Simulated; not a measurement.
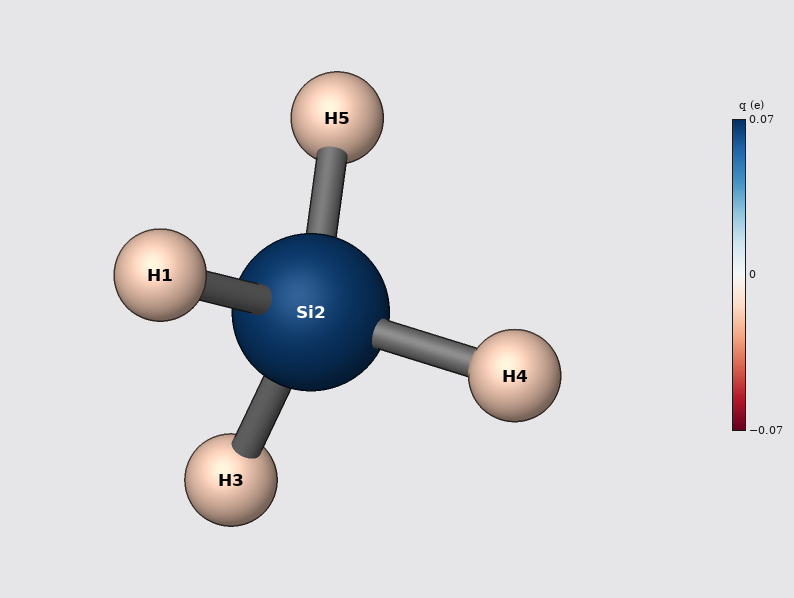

Atoms are coloured by their Mulliken charges. The geometry was computed by an optimisation with PBE0-D4/def2-TZVP. Properties computed with RKS PBE0-D4/def2-TZVP.

Give the Mulliken charges atom by atom.

```
atom  value (e)
  H1      −0.02
 Si2       0.07
  H3      −0.02
  H4      −0.02
  H5      −0.02
```

Mulliken values depend strongly on the basis set and can even reverse the polarity of a bond.

Timing: the PBE0-D4/def2-TZVP vibrational analysis behind this (5 atoms in its input) needed 11 s (wall time) on 4 threads of Intel Xeon at 2.5 GHz. The host was shared, so the time is rough. The program was a development build.
